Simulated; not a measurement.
# BHF (quartet): trial inputs and their diagnosis

2 inputs are run for BHF (quartet) as typed; the log has to tell whether the result can be used and what must change.

Program: an electronic-structure code, Gaussian basis. Level of theory: the settings change from run to run. These are calculated values, not measurements.

31 further runs of the same task are left out: 12 for a known fault of the program, 8 that didn't finish, 11 set aside as unsound or not needed. Runs told in other sessions of the task aren't counted.

## Step 1: The system

The geometry is a PBE0/def2-TZVP stationary point (not a proven minimum) of the parent state, kept for this charge and spin.

3 atoms, charge 0, spin multiplicity 4.

Atoms are counted from 1 here; the program's logs count them from 0.

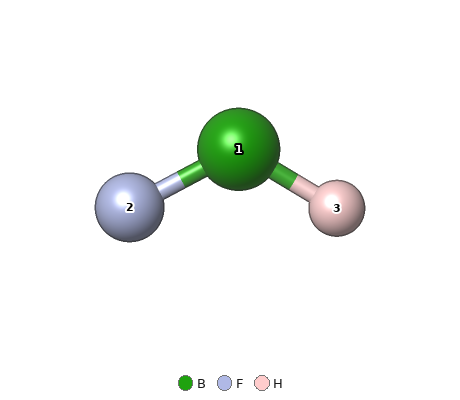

The geometry (boron green, fluorine light blue, hydrogen pink); atoms are numbered from 1 in the order of the file.

As a file:

```tsv
atom	x (Å)	y (Å)	z (Å)
B1	0.0000	-0.1933	0.7581
F2	0.0000	0.0733	-0.5151
H3	0.0000	0.6919	1.5776
```

## Step 2: Try 1

File in.yaml:

```yaml
crystal:
  periodic: [false, false, false]
  atoms:
    - {symbol: B, position_ang: [0.000000, -0.193343, 0.758138]}
    - {symbol: F, position_ang: [0.000000, 0.073312, -0.515115]}
    - {symbol: H, position_ang: [0.000000, 0.691921, 1.577603]}
basis:
  gaussian: {orbitals: cc-pVDZ}
magnetization: {spin_polarized: false, initial_magnetization: 3}
hamiltonian: {xc: pbe}
correlation: {method: fic_mrcisd_q, electrons: outside_noble_gas, active_space: {window: {electrons: 5, orbitals: 5}}}
```

Command:

```
$ dft run in.yaml --threads 1 --pin off --events-out ev --progress --plain --max-ram 2393MiB
```

Log:

```text
Error: invalid value for `correlation.active_space`: it starts from restricted Hartree–Fock orbitals; set hamiltonian.xc: hf without magnetization.spin_polarized
```

It took 0.03 s on 1 thread of Arm Neoverse V1, shared host.

Diagnosis: The run was refused. An active space is asked on a functional's orbitals. To mend it, start from Hartree-Fock.

## Step 3: Try 2

File in.yaml:

```yaml
crystal:
  periodic: [false, false, false]
  atoms:
    - {symbol: B, position_ang: [0.000000, -0.193343, 0.758138]}
    - {symbol: F, position_ang: [0.000000, 0.073312, -0.515115]}
    - {symbol: H, position_ang: [0.000000, 0.691921, 1.577603]}
basis:
  gaussian: {orbitals: STO-3G, point_charges: [{charge: -0.50, position_ang: [4.612, -0.807, 0.958]}]}
magnetization: {spin_polarized: false, initial_magnetization: 3}
correlation: {active_space: {window: {electrons: 5, orbitals: 5}, places: [1, 2]}}
```

The command is unchanged.

Log:

```text
Error: invalid value for `correlation.active_space`: name one of window, places and ras
```

Wall time 0.03 s (1 thread of Arm Neoverse V1, shared host).

Diagnosis: The run was refused. The active space is defined twice. To mend it, keep one definition.

## Step 4: Summary

```tsv
try	level	ended	cause	time
1	MRCISD+Q(5,5)/cc-pVDZ	refused	an active space is asked on a functional's orbitals	0.03 s
2	CASSCF(5,5)/STO-3G	refused	the active space is defined twice	0.03 s
```

2 refused.
